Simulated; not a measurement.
# Relaxation around a Si interstitial in SiO₂

A Si interstitial in SiO₂, a crystal with space group P4₂/mnm: neutral, in a supercell of 97 atoms. The atoms were relaxed with r²SCAN.

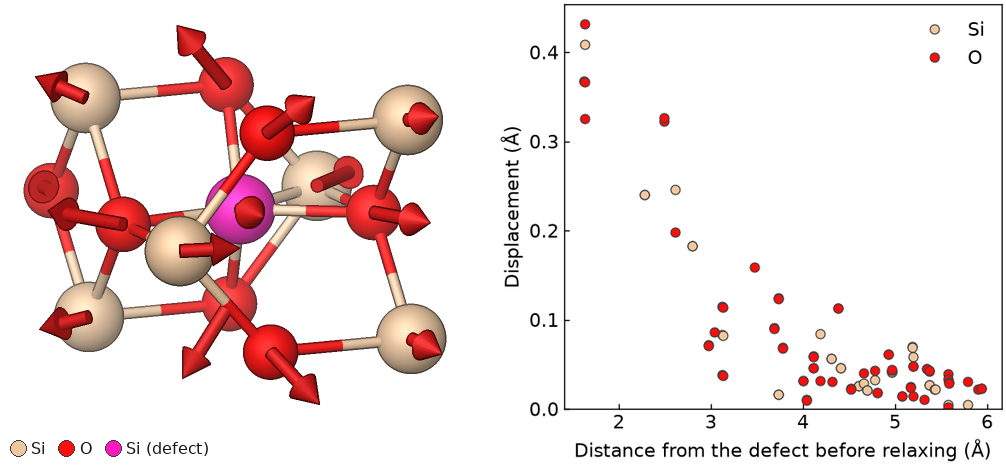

Left: the surroundings of the defect before relaxing, with arrows 3 times as long as the displacements. Right: how far each other atom moves.

The nearest neighbours of the Si atom are four O and one Si. Their distance from it grows from 1.63 to 1.92 Å on average. They don't all do so alike: afterwards they lie between 1.77 and 2.14 Å away. Most of their motion is sideways. Si itself leaves the site's centre by 0.20 Å. The largest displacement of another atom is 0.43 Å; beyond 5.0 Å, half the shortest distance between a defect and its periodic image, no atom moves by more than 0.08 Å.

Run time: 3.3 min on 8 threads of Arm Neoverse V2, shared host (relaxation of atoms, r2SCAN, Si33O64, 97 atoms, k-mesh 1×1×1, cutoff 500 eV).
